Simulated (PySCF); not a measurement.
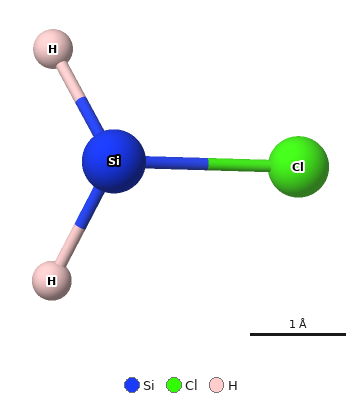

*The input geometry (ball-and-stick view, seen on its broad side).*

Run report: SiH2Cl, geometry relaxation

- system: SiH2Cl, multiplicity 2, SMILES [SiH2]Cl
- method: PBE0-D3(BJ)/ma-def2-SVP geometry optimisation, gas phase (PySCF 2.14.0)

Input:
```
{"job": {"xc": "PBE0", "basis": "ma-def2-SVP", "d3": "d3bj", "grid": 1, "kind": "geom"}, "charge": 0, "multiplicity": 2}
Si    -0.177977     0.003514     0.335632
Cl     1.792964    -0.069136    -0.109905
H     -0.744878     1.261362    -0.116004
H     -0.849641    -1.186195    -0.155431
```

The first line tells a small driver script what to run in PySCF; the rest is the geometry in Å.

Run as:
```bash
OMP_NUM_THREADS=1 python <driver script> task.json out
```

Output:
```
step   0  E = -750.37479025  max force = 0.021259
step   1  E = -750.37750601  max force = 0.005118
step   2  E = -750.37759213  max force = 0.000438
step   3  E = -750.37759247  max force = 0.000149
optimisation converged
```

Trajectory as extended XYZ (Å, eV, eV/Å), 4 frames, from step=0 to step=3:
```
4
Properties=species:S:1:pos:R:3:forces:R:3 step=0 energy=-20418.73808
Si   -0.1780    0.0035    0.3356   -0.3798   0.0034   1.0932
Cl    1.7930   -0.0691   -0.1099    1.0686  -0.0444  -0.3222
H    -0.7449    1.2614   -0.1160   -0.3227   0.6220  -0.3740
H    -0.8496   -1.1862   -0.1554   -0.3662  -0.5810  -0.3969
4
Properties=species:S:1:pos:R:3:forces:R:3 step=1 energy=-20418.81198
Si   -0.1854    0.0087    0.4006    0.2363  -0.0152  -0.0901
Cl    1.8443   -0.0686   -0.1215   -0.2632   0.0149   0.0616
H    -0.7604    1.2770   -0.1420    0.0142   0.0042   0.0136
H    -0.8631   -1.1879   -0.1848    0.0127  -0.0039   0.0149
4
Properties=species:S:1:pos:R:3:forces:R:3 step=2 energy=-20418.81432
Si   -0.1816    0.0064    0.3984    0.0195  -0.0010  -0.0178
Cl    1.8319   -0.0657   -0.1270   -0.0225   0.0028   0.0019
H    -0.7585    1.2768   -0.1372    0.0003  -0.0063   0.0085
H    -0.8595   -1.1930   -0.1808    0.0028   0.0046   0.0074
4
Properties=species:S:1:pos:R:3:forces:R:3 step=3 energy=-20418.81433
Si   -0.1789    0.0055    0.3982    0.0001  -0.0019   0.0041
Cl    1.8303   -0.0619   -0.1374    0.0038   0.0026  -0.0077
H    -0.7616    1.2755   -0.1307   -0.0029  -0.0007   0.0022
H    -0.8578   -1.1949   -0.1765   -0.0009   0.0000   0.0014
```

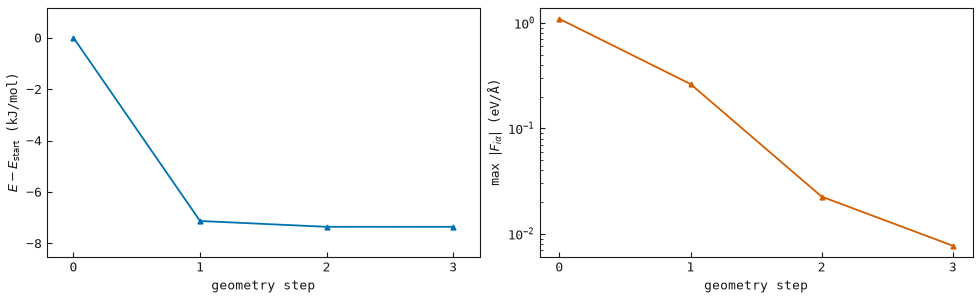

*Progress of the relaxation, step by step (steps are counted from 0).*

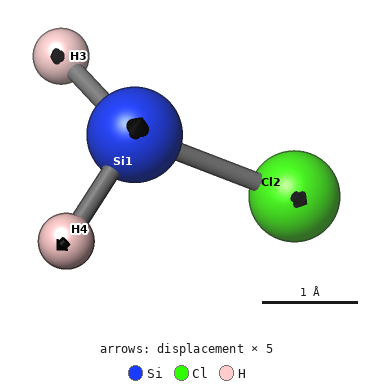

*The starting structure with the displacements as black arrows, magnified 5 times (ball-and-stick view, seen at a tilt). The two geometries are laid on each other by the best rigid fit.*

After 3 geometry steps the energy has fallen by 7.36 kJ/mol. Largest force component: 1.1 eV/Å at the start, 0.0077 eV/Å at the end. The atom that moves furthest after the best rigid fit is Si1 (0.062 Å). By element the largest moves are Si 0.062 Å, Cl 0.038 Å, H 0.030 Å. Among the contacts that change: Si1–Cl2 2.022 → 2.080 Å, Si1–H3 1.452 → 1.494 Å. Among the angles that change: H3–Si1–H4 115.1° → 111.7°. (Atoms are counted from 1 in the order of the input.)

Summary:

| quantity | value |
| --- | --- |
| outcome | converged |
| total energy | −750.377592 hartree |
| ⟨S²⟩ | 0.752 |
| dipole moment | 1.64 D |
| point group | Cs |
| hardware | 1 CPU thread, shared host |
| wall time | 3.4 s |
| peak memory | 0.28 GiB |

Hardware: one thread of Arm Neoverse V2. The machine was shared with other jobs.
